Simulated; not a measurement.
Molecular dynamics of TaH2Cl3F2 (part 1 of 3)

TaH2Cl3F2, computed with RKS PBE/def2-SVP.

It belongs to a series of runs on one base structure; here: dynamics from the highest image of the converged band. Figures and captions count atoms from 1; the log counts them from 0 in places.

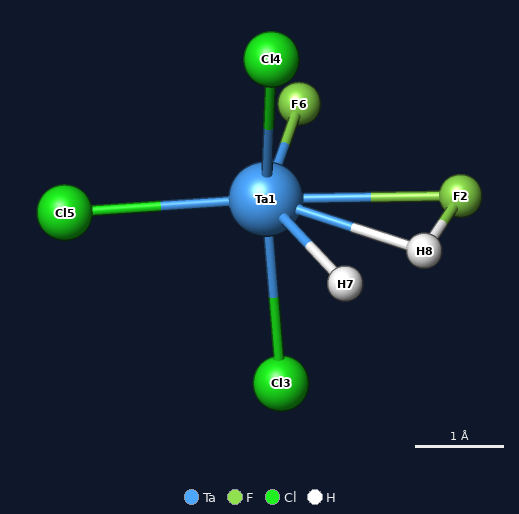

*The input geometry (ball-and-stick view, seen at a tilt; atoms are numbered from 1 in the order of the input). Sticks mark near contacts.*

**Results in brief**

| quantity | value |
| --- | --- |
| outcome | finished |
| mean temperature over the second half | 85 K |
| trajectory | 200 steps, 100 fs |
| ensemble | nve |
| temperature in the input | 100.0 K |
| time step | 0.5 fs |
| potential energy (last step) | −44557.0973 eV |
| mean-field energy (last step) | −44557.0973 eV |
| largest force (length of the vector) (last step) | 0.755 eV/Å |
| hardware | 4 threads of Arm Neoverse V1, 24 GiB of memory available, shared host |
| wall time | 6.5 min (CPU time 25 min) |
| peak memory | 0.19 GiB |

**Notes**

So short a trajectory is not equilibrated.

**Input**
```yaml
crystal:
  periodic: [false, false, false]
  atoms:
    - { symbol: Ta, position_ang: [-0.154705, 0.312847, 0.167347] }
    - { symbol: F, position_ang: [1.945119, -0.381337, 0.347486] }
    - { symbol: Cl, position_ang: [-0.217548, 0.348282, 2.496333] }
    - { symbol: Cl, position_ang: [0.391321, 1.019043, -1.985174] }
    - { symbol: Cl, position_ang: [-2.265231, 1.216549, 0.016389] }
    - { symbol: F, position_ang: [-0.344881, -1.520836, -0.133194] }
    - { symbol: H, position_ang: [1.20071, 1.588427, 0.538871] }
    - { symbol: H, position_ang: [1.865314, 0.724425, 0.507642] }
basis:
  gaussian: { orbitals: def2-SVP }
hamiltonian:
  xc: pbe
md:
  timestep: 0.5
  n_steps: 200
  ensemble: nve
  temperature: 100.0
  initial_velocities: maxwell_boltzmann
  seed: 8957
```

Command:
```bash
dft run input.yaml --threads 4 --pin off --max-ram 5120MiB --backend cpu --events-out ev --progress --plain --runs-dir out
```

**Output**
```
Engine: dft, aarch64-unknown-linux-gnu
Functional definition: PBE
  parameter kappa = 0.804
  parameter beta = 0.06672455060314922
  exchange = pbe_x(kappa = kappa, mu = beta*pi^2/3)
  correlation = pbe_c(beta = beta)
1301 factors; their error is unknown
mean field evaluation 1: about -44553.5103 eV, gradient 4.5e1 eV
mean field evaluation 2: about -44468.9271 eV, gradient 2.3e2 eV
mean field evaluation 4: about -44556.4457 eV, gradient 1.9e1 eV
mean field evaluation 8: about -44557.1889 eV, gradient 9.0e-2 eV
mean field evaluation 16: about -44557.1062 eV, gradient 1.9e-4 eV
mean field -44557.10615094 eV, -1637.4434491559 hartree, gradient 2.1e-5 eV, S^2 0.000000; 0 other end points of the search recorded, 0 dependent functions left out
the calculation of the forces begins
reference -44557.10621588 eV, -1637.4434515423 hartree; 42, 42 occupied and 82, 82 virtual orbitals, 1301 factors
md step     0: t =     0.00 fs  T =   100.0 K  F+E_penalty+E_count = -44557.10615094 eV  E_kin = 0.077556 eV  conserved = -44557.02859494 eV  (30 SCF iters)
these checks for a lower state are left out or cut short: starts, cluster_reference, orbital_swaps, neighbouring_geometries, increment
1301 factors; their error is unknown
mean field -44557.10584826 eV, -1637.4434380324 hartree, gradient 9.3e-6 eV, S^2 0.000000; 0 other end points of the search recorded, 0 dependent functions left out
the calculation of the forces begins
reference -44557.10591318 eV, -1637.4434404183 hartree; 42, 42 occupied and 82, 82 virtual orbitals, 1301 factors
md step     1: t =     0.50 fs  T =    99.6 K  F+E_penalty+E_count = -44557.10584826 eV  E_kin = 0.077255 eV  conserved = -44557.02859363 eV  (34 SCF iters)
[... from here on the SCF iterations and repeated set-up lines of each step are left out, up to the last step ...]
md step     2: t =     1.00 fs  T =    98.6 K  F+E_penalty+E_count = -44557.10502279 eV  E_kin = 0.076433 eV  conserved = -44557.02858986 eV  (34 SCF iters)
md step     3: t =     1.50 fs  T =    96.9 K  F+E_penalty+E_count = -44557.10373240 eV  E_kin = 0.075148 eV  conserved = -44557.02858403 eV  (34 SCF iters)
md step     4: t =     2.00 fs  T =    94.8 K  F+E_penalty+E_count = -44557.10206785 eV  E_kin = 0.073491 eV  conserved = -44557.02857676 eV  (34 SCF iters)
md step     5: t =     2.50 fs  T =    92.3 K  F+E_penalty+E_count = -44557.10014319 eV  E_kin = 0.071574 eV  conserved = -44557.02856899 eV  (34 SCF iters)
md step     6: t =     3.00 fs  T =    89.6 K  F+E_penalty+E_count = -44557.09808290 eV  E_kin = 0.069522 eV  conserved = -44557.02856119 eV  (34 SCF iters)
md step     7: t =     3.50 fs  T =    87.0 K  F+E_penalty+E_count = -44557.09600998 eV  E_kin = 0.067456 eV  conserved = -44557.02855433 eV  (34 SCF iters)
md step     8: t =     4.00 fs  T =    84.4 K  F+E_penalty+E_count = -44557.09403284 eV  E_kin = 0.065484 eV  conserved = -44557.02854903 eV  (34 SCF iters)
md step     9: t =     4.50 fs  T =    82.1 K  F+E_penalty+E_count = -44557.09223553 eV  E_kin = 0.063690 eV  conserved = -44557.02854570 eV  (34 SCF iters)
md step    10: t =     5.00 fs  T =    80.1 K  F+E_penalty+E_count = -44557.09067117 eV  E_kin = 0.062127 eV  conserved = -44557.02854448 eV  (34 SCF iters)
md step    11: t =     5.50 fs  T =    78.4 K  F+E_penalty+E_count = -44557.08935952 eV  E_kin = 0.060814 eV  conserved = -44557.02854525 eV  (34 SCF iters)
md step    12: t =     6.00 fs  T =    77.0 K  F+E_penalty+E_count = -44557.08828893 eV  E_kin = 0.059741 eV  conserved = -44557.02854765 eV  (34 SCF iters)
md step    13: t =     6.50 fs  T =    75.9 K  F+E_penalty+E_count = -44557.08742197 eV  E_kin = 0.058871 eV  conserved = -44557.02855112 eV  (34 SCF iters)
md step    14: t =     7.00 fs  T =    75.0 K  F+E_penalty+E_count = -44557.08670383 eV  E_kin = 0.058149 eV  conserved = -44557.02855508 eV  (34 SCF iters)
md step    15: t =     7.50 fs  T =    74.2 K  F+E_penalty+E_count = -44557.08607214 eV  E_kin = 0.057513 eV  conserved = -44557.02855887 eV  (34 SCF iters)
md step    16: t =     8.00 fs  T =    73.4 K  F+E_penalty+E_count = -44557.08546691 eV  E_kin = 0.056905 eV  conserved = -44557.02856198 eV  (34 SCF iters)
md step    17: t =     8.50 fs  T =    72.6 K  F+E_penalty+E_count = -44557.08483903 eV  E_kin = 0.056275 eV  conserved = -44557.02856400 eV  (31 SCF iters)
md step    18: t =     9.00 fs  T =    71.7 K  F+E_penalty+E_count = -44557.08415662 eV  E_kin = 0.055592 eV  conserved = -44557.02856472 eV  (34 SCF iters)
md step    19: t =     9.50 fs  T =    70.7 K  F+E_penalty+E_count = -44557.08340820 eV  E_kin = 0.054844 eV  conserved = -44557.02856396 eV  (34 SCF iters)
md step    20: t =    10.00 fs  T =    69.7 K  F+E_penalty+E_count = -44557.08260362 eV  E_kin = 0.054041 eV  conserved = -44557.02856225 eV  (34 SCF iters)
md step    21: t =    10.50 fs  T =    68.6 K  F+E_penalty+E_count = -44557.08177004 eV  E_kin = 0.053210 eV  conserved = -44557.02855959 eV  (34 SCF iters)
md step    22: t =    11.00 fs  T =    67.6 K  F+E_penalty+E_count = -44557.08094788 eV  E_kin = 0.052391 eV  conserved = -44557.02855674 eV  (33 SCF iters)
md step    23: t =    11.50 fs  T =    66.6 K  F+E_penalty+E_count = -44557.08018247 eV  E_kin = 0.051629 eV  conserved = -44557.02855372 eV  (33 SCF iters)
md step    24: t =    12.00 fs  T =    65.7 K  F+E_penalty+E_count = -44557.07951787 eV  E_kin = 0.050966 eV  conserved = -44557.02855162 eV  (33 SCF iters)
md step    25: t =    12.50 fs  T =    65.0 K  F+E_penalty+E_count = -44557.07898737 eV  E_kin = 0.050437 eV  conserved = -44557.02855054 eV  (33 SCF iters)
md step    26: t =    13.00 fs  T =    64.5 K  F+E_penalty+E_count = -44557.07860808 eV  E_kin = 0.050057 eV  conserved = -44557.02855077 eV  (33 SCF iters)
md step    27: t =    13.50 fs  T =    64.2 K  F+E_penalty+E_count = -44557.07837631 eV  E_kin = 0.049824 eV  conserved = -44557.02855241 eV  (33 SCF iters)
md step    28: t =    14.00 fs  T =    64.1 K  F+E_penalty+E_count = -44557.07826590 eV  E_kin = 0.049711 eV  conserved = -44557.02855536 eV  (33 SCF iters)
md step    29: t =    14.50 fs  T =    64.0 K  F+E_penalty+E_count = -44557.07822984 eV  E_kin = 0.049671 eV  conserved = -44557.02855934 eV  (34 SCF iters)
md step    30: t =    15.00 fs  T =    64.0 K  F+E_penalty+E_count = -44557.07820501 eV  E_kin = 0.049641 eV  conserved = -44557.02856385 eV  (34 SCF iters)
md step    31: t =    15.50 fs  T =    63.9 K  F+E_penalty+E_count = -44557.07811979 eV  E_kin = 0.049551 eV  conserved = -44557.02856831 eV  (34 SCF iters)
md step    32: t =    16.00 fs  T =    63.6 K  F+E_penalty+E_count = -44557.07790395 eV  E_kin = 0.049332 eV  conserved = -44557.02857220 eV  (34 SCF iters)
md step    33: t =    16.50 fs  T =    63.1 K  F+E_penalty+E_count = -44557.07749853 eV  E_kin = 0.048924 eV  conserved = -44557.02857456 eV  (34 SCF iters)
md step    34: t =    17.00 fs  T =    62.3 K  F+E_penalty+E_count = -44557.07686691 eV  E_kin = 0.048292 eV  conserved = -44557.02857505 eV  (34 SCF iters)
md step    35: t =    17.50 fs  T =    61.2 K  F+E_penalty+E_count = -44557.07600217 eV  E_kin = 0.047429 eV  conserved = -44557.02857344 eV  (34 SCF iters)
md step    36: t =    18.00 fs  T =    59.8 K  F+E_penalty+E_count = -44557.07493140 eV  E_kin = 0.046362 eV  conserved = -44557.02856962 eV  (32 SCF iters)
md step    37: t =    18.50 fs  T =    58.2 K  F+E_penalty+E_count = -44557.07371574 eV  E_kin = 0.045152 eV  conserved = -44557.02856399 eV  (34 SCF iters)
md step    38: t =    19.00 fs  T =    56.6 K  F+E_penalty+E_count = -44557.07244467 eV  E_kin = 0.043887 eV  conserved = -44557.02855720 eV  (34 SCF iters)
md step    39: t =    19.50 fs  T =    55.0 K  F+E_penalty+E_count = -44557.07122561 eV  E_kin = 0.042675 eV  conserved = -44557.02855016 eV  (35 SCF iters)
md step    40: t =    20.00 fs  T =    53.7 K  F+E_penalty+E_count = -44557.07016989 eV  E_kin = 0.041626 eV  conserved = -44557.02854386 eV  (35 SCF iters)
md step    41: t =    20.50 fs  T =    52.7 K  F+E_penalty+E_count = -44557.06937702 eV  E_kin = 0.040838 eV  conserved = -44557.02853921 eV  (35 SCF iters)
md step    42: t =    21.00 fs  T =    52.1 K  F+E_penalty+E_count = -44557.06892008 eV  E_kin = 0.040383 eV  conserved = -44557.02853695 eV  (35 SCF iters)
md step    43: t =    21.50 fs  T =    52.0 K  F+E_penalty+E_count = -44557.06883470 eV  E_kin = 0.040297 eV  conserved = -44557.02853740 eV  (35 SCF iters)
md step    44: t =    22.00 fs  T =    52.3 K  F+E_penalty+E_count = -44557.06911371 eV  E_kin = 0.040573 eV  conserved = -44557.02854047 eV  (35 SCF iters)
md step    45: t =    22.50 fs  T =    53.1 K  F+E_penalty+E_count = -44557.06970873 eV  E_kin = 0.041163 eV  conserved = -44557.02854565 eV  (34 SCF iters)
md step    46: t =    23.00 fs  T =    54.1 K  F+E_penalty+E_count = -44557.07053808 eV  E_kin = 0.041986 eV  conserved = -44557.02855211 eV  (35 SCF iters)
md step    47: t =    23.50 fs  T =    55.4 K  F+E_penalty+E_count = -44557.07149959 eV  E_kin = 0.042941 eV  conserved = -44557.02855871 eV  (35 SCF iters)
md step    48: t =    24.00 fs  T =    56.6 K  F+E_penalty+E_count = -44557.07248665 eV  E_kin = 0.043922 eV  conserved = -44557.02856480 eV  (35 SCF iters)
md step    49: t =    24.50 fs  T =    57.8 K  F+E_penalty+E_count = -44557.07340243 eV  E_kin = 0.044833 eV  conserved = -44557.02856945 eV  (35 SCF iters)
md step    50: t =    25.00 fs  T =    58.8 K  F+E_penalty+E_count = -44557.07417297 eV  E_kin = 0.045601 eV  conserved = -44557.02857214 eV  (35 SCF iters)
md step    51: t =    25.50 fs  T =    59.5 K  F+E_penalty+E_count = -44557.07475501 eV  E_kin = 0.046182 eV  conserved = -44557.02857273 eV  (35 SCF iters)
md step    52: t =    26.00 fs  T =    60.0 K  F+E_penalty+E_count = -44557.07513868 eV  E_kin = 0.046567 eV  conserved = -44557.02857137 eV  (35 SCF iters)
md step    53: t =    26.50 fs  T =    60.3 K  F+E_penalty+E_count = -44557.07534496 eV  E_kin = 0.046776 eV  conserved = -44557.02856850 eV  (35 SCF iters)
md step    54: t =    27.00 fs  T =    60.4 K  F+E_penalty+E_count = -44557.07541880 eV  E_kin = 0.046854 eV  conserved = -44557.02856474 eV  (35 SCF iters)
md step    55: t =    27.50 fs  T =    60.4 K  F+E_penalty+E_count = -44557.07541898 eV  E_kin = 0.046858 eV  conserved = -44557.02856064 eV  (31 SCF iters)
md step    56: t =    28.00 fs  T =    60.4 K  F+E_penalty+E_count = -44557.07540746 eV  E_kin = 0.046850 eV  conserved = -44557.02855725 eV  (35 SCF iters)
md step    57: t =    28.50 fs  T =    60.4 K  F+E_penalty+E_count = -44557.07543706 eV  E_kin = 0.046882 eV  conserved = -44557.02855503 eV  (35 SCF iters)
md step    58: t =    29.00 fs  T =    60.6 K  F+E_penalty+E_count = -44557.07554242 eV  E_kin = 0.046988 eV  conserved = -44557.02855440 eV  (34 SCF iters)
md step    59: t =    29.50 fs  T =    60.8 K  F+E_penalty+E_count = -44557.07573302 eV  E_kin = 0.047177 eV  conserved = -44557.02855558 eV  (34 SCF iters)
md step    60: t =    30.00 fs  T =    61.2 K  F+E_penalty+E_count = -44557.07598987 eV  E_kin = 0.047431 eV  conserved = -44557.02855852 eV  (33 SCF iters)
md step    61: t =    30.50 fs  T =    61.5 K  F+E_penalty+E_count = -44557.07626661 eV  E_kin = 0.047704 eV  conserved = -44557.02856290 eV  (34 SCF iters)
md step    62: t =    31.00 fs  T =    61.8 K  F+E_penalty+E_count = -44557.07649504 eV  E_kin = 0.047927 eV  conserved = -44557.02856811 eV  (33 SCF iters)
md step    63: t =    31.50 fs  T =    61.9 K  F+E_penalty+E_count = -44557.07659492 eV  E_kin = 0.048022 eV  conserved = -44557.02857332 eV  (33 SCF iters)
md step    64: t =    32.00 fs  T =    61.8 K  F+E_penalty+E_count = -44557.07648753 eV  E_kin = 0.047910 eV  conserved = -44557.02857757 eV  (34 SCF iters)
md step    65: t =    32.50 fs  T =    61.3 K  F+E_penalty+E_count = -44557.07611134 eV  E_kin = 0.047532 eV  conserved = -44557.02857980 eV  (34 SCF iters)
md step    66: t =    33.00 fs  T =    60.4 K  F+E_penalty+E_count = -44557.07543825 eV  E_kin = 0.046859 eV  conserved = -44557.02857929 eV  (34 SCF iters)
md step    67: t =    33.50 fs  T =    59.2 K  F+E_penalty+E_count = -44557.07448633 eV  E_kin = 0.045911 eV  conserved = -44557.02857526 eV  (34 SCF iters)
md step    68: t =    34.00 fs  T =    57.7 K  F+E_penalty+E_count = -44557.07332784 eV  E_kin = 0.044760 eV  conserved = -44557.02856792 eV  (34 SCF iters)
md step    69: t =    34.50 fs  T =    56.1 K  F+E_penalty+E_count = -44557.07208647 eV  E_kin = 0.043528 eV  conserved = -44557.02855811 eV  (34 SCF iters)
md step    70: t =    35.00 fs  T =    54.6 K  F+E_penalty+E_count = -44557.07092341 eV  E_kin = 0.042376 eV  conserved = -44557.02854739 eV  (33 SCF iters)
md step    71: t =    35.50 fs  T =    53.5 K  F+E_penalty+E_count = -44557.07001207 eV  E_kin = 0.041474 eV  conserved = -44557.02853785 eV  (33 SCF iters)
md step    72: t =    36.00 fs  T =    52.8 K  F+E_penalty+E_count = -44557.06950516 eV  E_kin = 0.040974 eV  conserved = -44557.02853161 eV  (33 SCF iters)
md step    73: t =    36.50 fs  T =    52.8 K  F+E_penalty+E_count = -44557.06950162 eV  E_kin = 0.040971 eV  conserved = -44557.02853027 eV  (33 SCF iters)
md step    74: t =    37.00 fs  T =    53.5 K  F+E_penalty+E_count = -44557.07002245 eV  E_kin = 0.041488 eV  conserved = -44557.02853433 eV  (31 SCF iters)
md step    75: t =    37.50 fs  T =    54.7 K  F+E_penalty+E_count = -44557.07100338 eV  E_kin = 0.042460 eV  conserved = -44557.02854297 eV  (33 SCF iters)
md step    76: t =    38.00 fs  T =    56.4 K  F+E_penalty+E_count = -44557.07230793 eV  E_kin = 0.043754 eV  conserved = -44557.02855425 eV  (34 SCF iters)
md step    77: t =    38.50 fs  T =    58.3 K  F+E_penalty+E_count = -44557.07375828 eV  E_kin = 0.045193 eV  conserved = -44557.02856556 eV  (34 SCF iters)
md step    78: t =    39.00 fs  T =    60.1 K  F+E_penalty+E_count = -44557.07517600 eV  E_kin = 0.046602 eV  conserved = -44557.02857437 eV  (34 SCF iters)
md step    79: t =    39.50 fs  T =    61.7 K  F+E_penalty+E_count = -44557.07642161 eV  E_kin = 0.047843 eV  conserved = -44557.02857887 eV  (33 SCF iters)
md step    80: t =    40.00 fs  T =    63.0 K  F+E_penalty+E_count = -44557.07742343 eV  E_kin = 0.048845 eV  conserved = -44557.02857827 eV  (33 SCF iters)
md step    81: t =    40.50 fs  T =    64.0 K  F+E_penalty+E_count = -44557.07818942 eV  E_kin = 0.049616 eV  conserved = -44557.02857311 eV  (33 SCF iters)
md step    82: t =    41.00 fs  T =    64.8 K  F+E_penalty+E_count = -44557.07880015 eV  E_kin = 0.050235 eV  conserved = -44557.02856476 eV  (34 SCF iters)
md step    83: t =    41.50 fs  T =    65.5 K  F+E_penalty+E_count = -44557.07938665 eV  E_kin = 0.050831 eV  conserved = -44557.02855529 eV  (33 SCF iters)
md step    84: t =    42.00 fs  T =    66.5 K  F+E_penalty+E_count = -44557.08009775 eV  E_kin = 0.051551 eV  conserved = -44557.02854696 eV  (34 SCF iters)
md step    85: t =    42.50 fs  T =    67.7 K  F+E_penalty+E_count = -44557.08106425 eV  E_kin = 0.052522 eV  conserved = -44557.02854184 eV  (34 SCF iters)
md step    86: t =    43.00 fs  T =    69.4 K  F+E_penalty+E_count = -44557.08236621 eV  E_kin = 0.053825 eV  conserved = -44557.02854142 eV  (34 SCF iters)
md step    87: t =    43.50 fs  T =    71.5 K  F+E_penalty+E_count = -44557.08400918 eV  E_kin = 0.055463 eV  conserved = -44557.02854640 eV  (34 SCF iters)
md step    88: t =    44.00 fs  T =    74.0 K  F+E_penalty+E_count = -44557.08591402 eV  E_kin = 0.057358 eV  conserved = -44557.02855641 eV  (34 SCF iters)
md step    89: t =    44.50 fs  T =    76.5 K  F+E_penalty+E_count = -44557.08792336 eV  E_kin = 0.059353 eV  conserved = -44557.02857000 eV  (34 SCF iters)
md step    90: t =    45.00 fs  T =    79.0 K  F+E_penalty+E_count = -44557.08982570 eV  E_kin = 0.061241 eV  conserved = -44557.02858467 eV  (34 SCF iters)
md step    91: t =    45.50 fs  T =    81.0 K  F+E_penalty+E_count = -44557.09139556 eV  E_kin = 0.062798 eV  conserved = -44557.02859722 eV  (34 SCF iters)
md step    92: t =    46.00 fs  T =    82.3 K  F+E_penalty+E_count = -44557.09244379 eV  E_kin = 0.063839 eV  conserved = -44557.02860442 eV  (34 SCF iters)
md step    93: t =    46.50 fs  T =    82.9 K  F+E_penalty+E_count = -44557.09286779 eV  E_kin = 0.064264 eV  conserved = -44557.02860383 eV  (31 SCF iters)
md step    94: t =    47.00 fs  T =    82.6 K  F+E_penalty+E_count = -44557.09268741 eV  E_kin = 0.064092 eV  conserved = -44557.02859496 eV  (34 SCF iters)
md step    95: t =    47.50 fs  T =    81.8 K  F+E_penalty+E_count = -44557.09205120 eV  E_kin = 0.063471 eV  conserved = -44557.02857977 eV  (35 SCF iters)
md step    96: t =    48.00 fs  T =    80.8 K  F+E_penalty+E_count = -44557.09120381 eV  E_kin = 0.062641 eV  conserved = -44557.02856261 eV  (34 SCF iters)
md step    97: t =    48.50 fs  T =    79.8 K  F+E_penalty+E_count = -44557.09041733 eV  E_kin = 0.061868 eV  conserved = -44557.02854900 eV  (34 SCF iters)
md step    98: t =    49.00 fs  T =    79.1 K  F+E_penalty+E_count = -44557.08990549 eV  E_kin = 0.061362 eV  conserved = -44557.02854369 eV  (35 SCF iters)
md step    99: t =    49.50 fs  T =    78.9 K  F+E_penalty+E_count = -44557.08975121 eV  E_kin = 0.061203 eV  conserved = -44557.02854860 eV  (34 SCF iters)
md step   100: t =    50.00 fs  T =    79.1 K  F+E_penalty+E_count = -44557.08987744 eV  E_kin = 0.061315 eV  conserved = -44557.02856201 eV  (34 SCF iters)
md step   101: t =    50.50 fs  T =    79.3 K  F+E_penalty+E_count = -44557.09007429 eV  E_kin = 0.061495 eV  conserved = -44557.02857885 eV  (35 SCF iters)
md step   102: t =    51.00 fs  T =    79.3 K  F+E_penalty+E_count = -44557.09007447 eV  E_kin = 0.061481 eV  conserved = -44557.02859368 eV  (34 SCF iters)
```
